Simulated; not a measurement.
## Electronic structure of F$_{2}$H$_{3}$NOSi (SMILES [NH3+][Si-](=O)(F)F) in real space

Input file:

```
basis:
  gaussian: {orbitals: def2-TZVPD}
crystal:
  periodic: [false, false, false]
  atoms:
    - {symbol: F, position_ang: [0.469766, 0.984910, -0.344557]}
    - {symbol: F, position_ang: [-0.218340, -1.427105, -0.673644]}
    - {symbol: N, position_ang: [-2.091192, 0.360459, -0.135592]}
    - {symbol: O, position_ang: [-0.910411, 0.372972, -2.693862]}
    - {symbol: Si, position_ang: [-0.510471, 0.061835, -1.252551]}
    - {symbol: H, position_ang: [-1.928653, 1.091877, 0.563136]}
    - {symbol: H, position_ang: [-2.381032, -0.494829, 0.348170]}
    - {symbol: H, position_ang: [-2.842204, 0.659933, -0.764842]}
hamiltonian: {xc: pbe0}
output: {forces: true, orbitals: {seedname: orbitals}}
```

Launched as:

```sh
dft run input.yaml --threads 1 --pin off --max-ram 2610MiB --events-out events.jsonl --progress --plain --runs-dir runs
```

Geometry: B3LYP-D3(BJ)/def2-SVP.

Level of theory: isolated molecule in a Gaussian basis; Kohn-Sham density functional theory, functional PBE0.

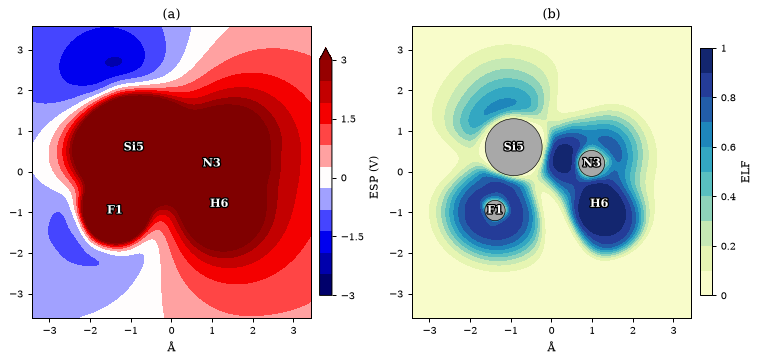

Figure 1. (a) electrostatic potential; (b) ELF on the plane of atoms F1, Si5 and N3. Grey discs cover the atomic cores in the ELF map.

Q: What do the fields say about this system?

A: The plane passes through F, N, Si and H nuclei. Si–F (1.62 Å): the ELF peaks at about 0.85 in the valence shell of F, 0.6 Å from its nucleus, and is about 0.55 at the midpoint. Si–N (1.96 Å): the ELF peaks at about 0.95 between the atoms, as expected for a polar covalent bond. N–H (1.02 Å): the ELF climbs to about 1 towards the hydrogen, as it does in any bond to H: a covalent bond by its length. The ELF also peaks beside F1, away from the bonds: lone-pair regions. In this plane, outside the dense part of the molecule, the potential is most negative (−2.0 V) near O4, which lies off the plane.

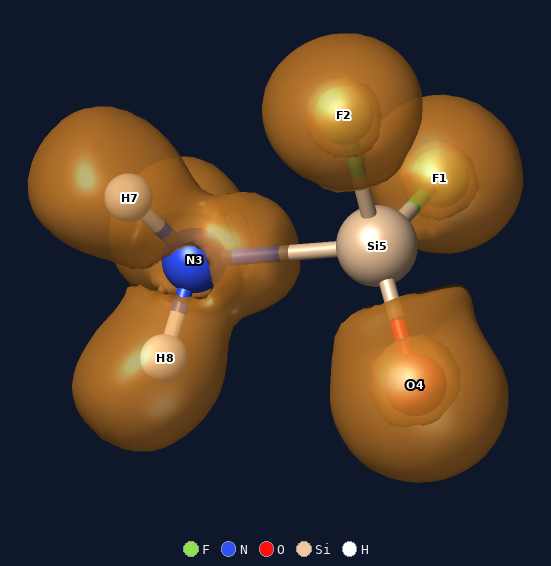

Figure 2. Isosurface of the electron localisation function at 0.75 (orange), seen at a tilt. Core shells and regions of very low density are left out.

Q: Where are the electrons localised?

A: At this value the surface marks out two regions wrapped around F (its lone pairs, merged into a ring or cap), one region wrapped around O (its lone pairs, merged into a ring or cap) and one joined region spread over several atoms (H, N), in which their bonds and any lone pairs are merged. Along the contacts the grid gives the following. Si–O (1.53 Å): the ELF peaks at about 0.85 between the atoms, as expected for a polar covalent bond.

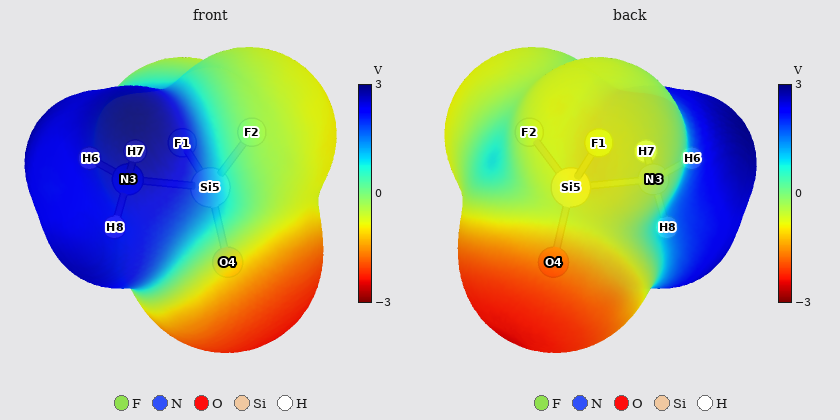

Figure 3. The molecular electrostatic potential painted on the density surface at 0.001 e/bohr³, seen from the front and from behind; the colour scale runs from red (negative) to blue (positive).

Q: Describe the electrostatic potential map.

A: The most negative region (about −2.5 V, or −58 kcal/mol for a unit charge) lies over O4, the most positive (about +2.9 V, or +67 kcal/mol for a unit charge) over H6 and H7. O4 is a likely acceptor of a hydrogen bond.

Q: How polar is the molecule by this calculation?

A: Its dipole moment is 7.31 D.

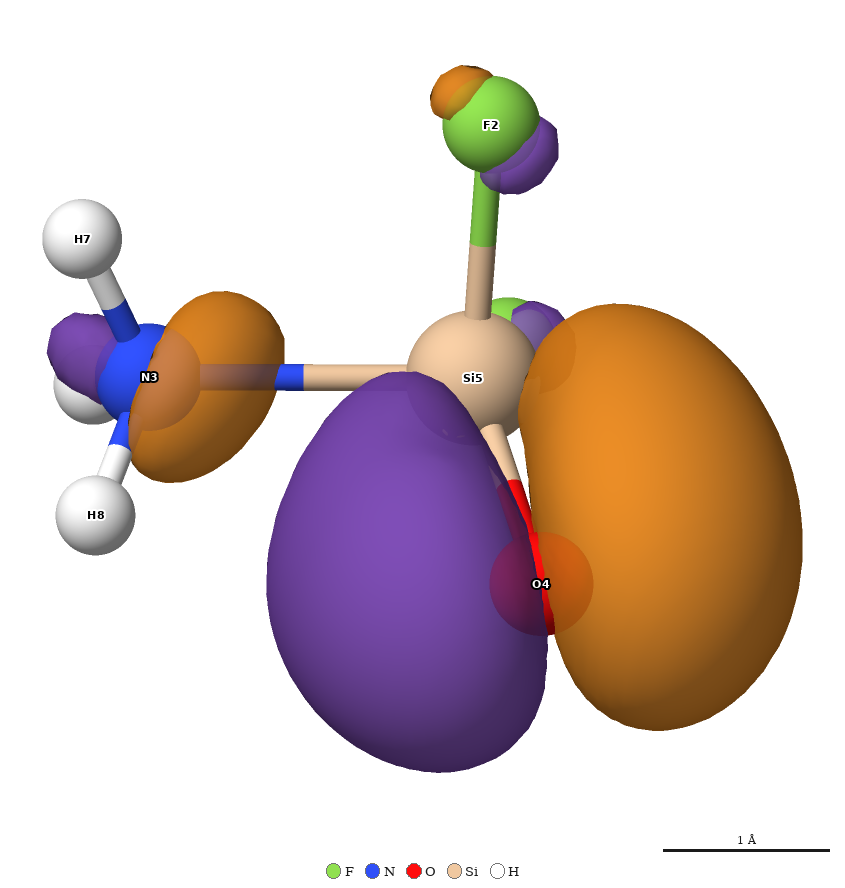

Figure 4. The HOMO−1 at ±0.1 Å⁻³ᐟ² (orange and purple are the two phases), seen at a tilt.

Q: What is the character of this orbital?

A: By Hirshfeld shares it lies mainly on O4 (about 75 %) and Si5 (about 20 %). Its energy is −7.82 eV.

The run behind this (8 atoms in its input) took 5.7 s on one thread of AMD EPYC 9R45 (Zen 5). The host was shared with other jobs. The program was a development build.
